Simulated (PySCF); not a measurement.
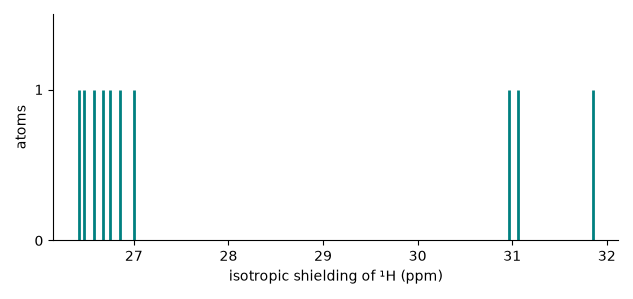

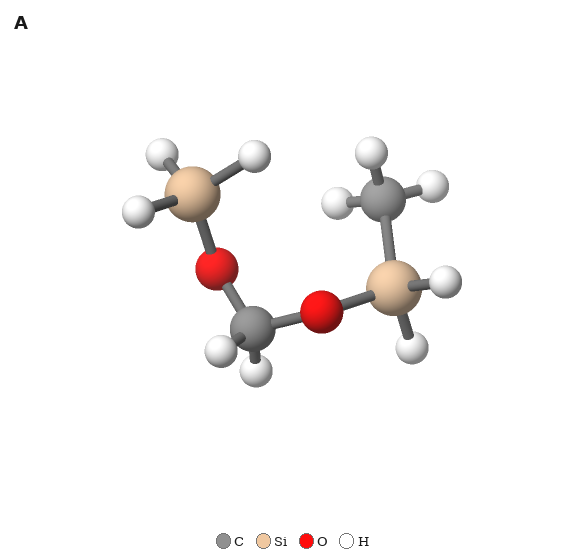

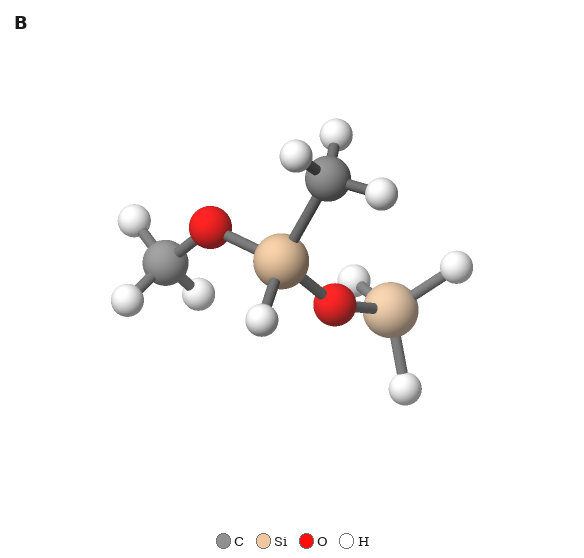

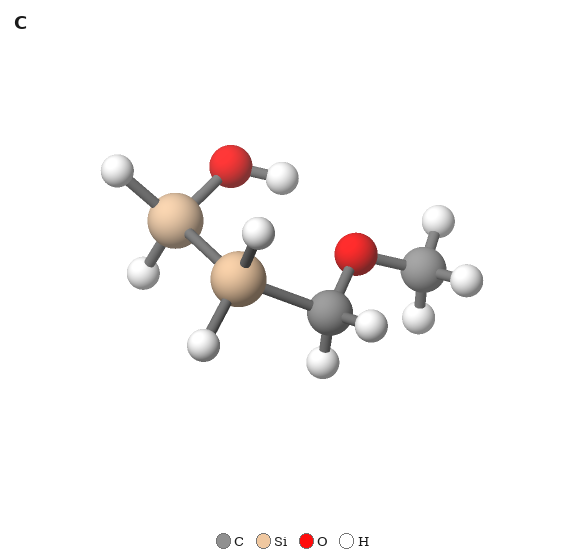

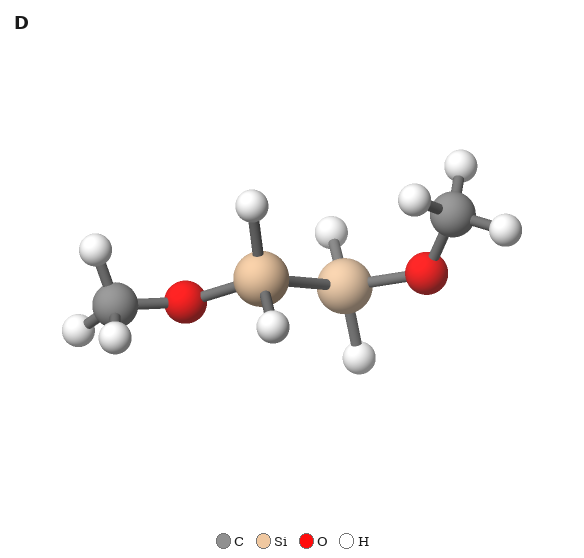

The sticks are computed shieldings of one of the molecules, for one fixed geometry (GFN2-xTB) with near-equal lines merged to their mean. Low shielding means a high chemical shift. Method: GIAO PBE0/pcSseg-1 NMR shielding, non-relativistic, gas phase (PySCF 2.14.0).

Question: Which molecule gives this pattern?

Answer: A, `C[SiH2]OCO[SiH3]`. Its 10 H atoms give lines at 26.42, 26.47, 26.57, 26.68, 26.74, 26.85, 27.01, 30.96, 31.06, 31.85 ppm.

The geometry is semi-empirical. Around Si such bond lengths and angles can be off by a tenth of an ångström or more and by several degrees, and values that hang on the shape move with them.

Run times: 4 timed runs behind this (PBE0/pcSseg-1 NMR shielding; inputs of 16 atoms) needed 24 to 25 s of wall time each, on one thread of Arm Neoverse V1. The hosts were shared with other jobs.
